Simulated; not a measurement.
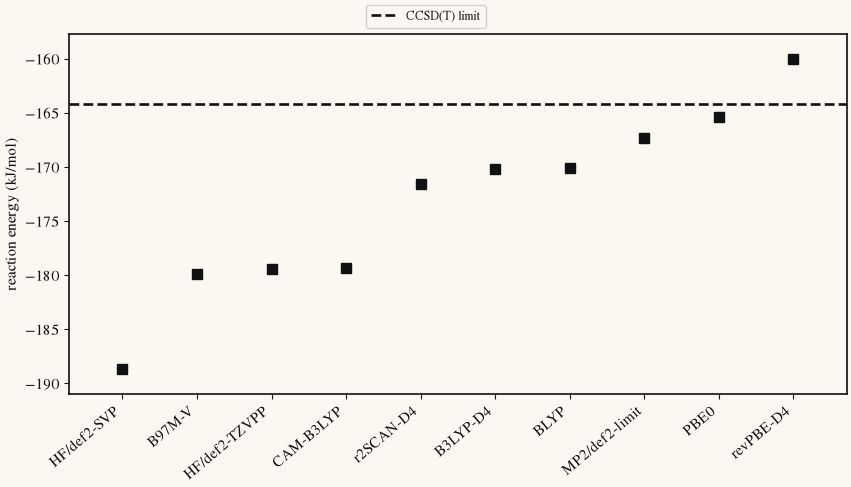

Electronic reaction energy of CH₇BGaNO (C[BH][Ga]([NH2])[OH]) + CH₄O (CO) → C₂H₇BO (CBOC) + GaNH₄O ([NH2][GaH][OH]) (SMILES in brackets) at several levels (functionals in def2-TZVPP unless a basis is named), isolated molecules at PBE0-D4 triple-zeta geometries, minima by their frequencies, no zero-point or thermal terms. The line is frozen-core CCSD(T) at the basis limit (MP2 extrapolated from triple and quadruple zeta, plus CCSD(T) less MP2 in a smaller set). No dispersion term is added to CAM-B3LYP, BLYP and PBE0. The distance of HF/def2-SVP to the limit includes basis error. The limit lies 5.3 kJ/mol from CCSD(T)/def2-TZVPP, so the line itself is uncertain by a part of that.

### What do zero-point energy and temperature add?

Zero-point change −1.8 kJ/mol; at 298.15 K and 1 bar the CCSD(T) limit plus thermal terms gives an enthalpy of reaction of −169.1 and a free energy of −162.1 kJ/mol (harmonic PBE0-D4 modes, ideal gas).

### Give the values.

| level | kJ/mol | less CCSD(T) limit |
| --- | --- | --- |
| HF/def2-SVP | −188.7 | −24.5 |
| B97M-V | −179.9 | −15.7 |
| HF/def2-TZVPP | −179.5 | −15.3 |
| CAM-B3LYP | −179.3 | −15.1 |
| r2SCAN-D4 | −171.6 | −7.4 |
| B3LYP-D4 | −170.2 | −6.0 |
| BLYP | −170.1 | −6.0 |
| MP2/def2-limit | −167.3 | −3.2 |
| PBE0 | −165.4 | −1.2 |
| revPBE-D4 | −160.0 | 4.1 |
| CCSD(T) limit | −164.2 | 0.0 |

Note: no scalar relativity up to krypton; outer-core shells are correlated without core-valence functions, which makes the correlated values less sure; one conformer of each flexible molecule.
